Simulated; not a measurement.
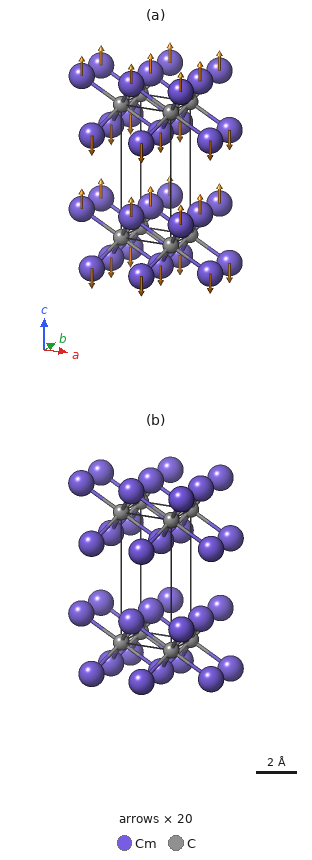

The structure of solid Cm2C (built on the antiCdI2 type) (coarse preliminary run) before (top) and after (bottom) a relaxation, at one scale. The orange arrows give the displacements (the part carried along by the change of the cell is left out), 20 times their true length.

Style: ball-and-stick. Shown: the cell of the calculation, slightly off an axis.

Case: volume 24.572 Å^3/atom.

Theory: DFT PBEsol, scalar-relativistic, plane waves, PAW.

Input
```yaml
crystal:
  lattice:
    - [3.5546201118, 0.0, 0.0]
    - [-1.7773100559, 3.0783913176, 0.0]
    - [0.0, 0.0, 6.7365421174]
  atoms:
    - { symbol: Cm, position: [0.3333333333, 0.6666666667, 0.2004260869], spin: 7.13 }
    - { symbol: Cm, position: [0.6666666667, 0.3333333333, 0.7995739131], spin: 7.13 }
    - { symbol: C, position: [0.0, 0.0, 0.0] }
basis:
  ecutwfc: 420
  ecutrho_ratio: 4
kpoints:
  mp_grid: { grid: [6, 6, 4] }
hamiltonian:
  xc: pbesol
scf:
  occupations: { method: gaussian, width: 0.05 }
output:
  forces: true
  stress: true
  eigenvalues: true
  populations: true
magnetization:
  spin_polarized: true
relax:
  f_tol: 0.04
  max_steps: 40
  cell: { stress_tol: 0.4, fix: [volume] }
```

Run as
```bash
dft run input.yaml --threads 4 --pin off --max-ram 4096MiB --backend cpu --events-out ev --progress --plain --runs-dir out
```

Describe what moved and what it gained.

Answer. The largest moves relative to the cell, 0.052 Å, are those of Cm1 and Cm2. Cm2 goes along −c. C stays in place. The drawn cell changes at constant volume: a = b 3.555 → 3.592 Å (+1.0 %), c 6.737 → 6.599 Å (−2.0 %). Among the contacts that change: Cm1–C3 2.457 → 2.488 Å. The space group stays P-3m1 (No. 164). Over 2 accepted moves (4 points after the start) the energy falls by 8.8 meV per atom. The largest force component goes from 0.49 to 0.0067 eV/Å. Pressure: −1.21 GPa at the start and −3.42 GPa at the end. The line search rejected the trial step at point 1 of the run. At 1 point the geometry stayed and the basis and grid were re-selected for the new cell (energy shift of less than 0.05 meV per atom at most each time). The run may lie on a higher electronic state than the lowest, so the end point isn't shown to be the ground-state structure.

Time and hardware: a run of the PBEsol fixed-volume relaxation behind this (3 atoms in its input) needed 14 s (wall time) on 4 threads of Intel Xeon Platinum 8488C (Sapphire Rapids), with a peak memory of 0.52 GiB. The host was shared, and the program was a development build.
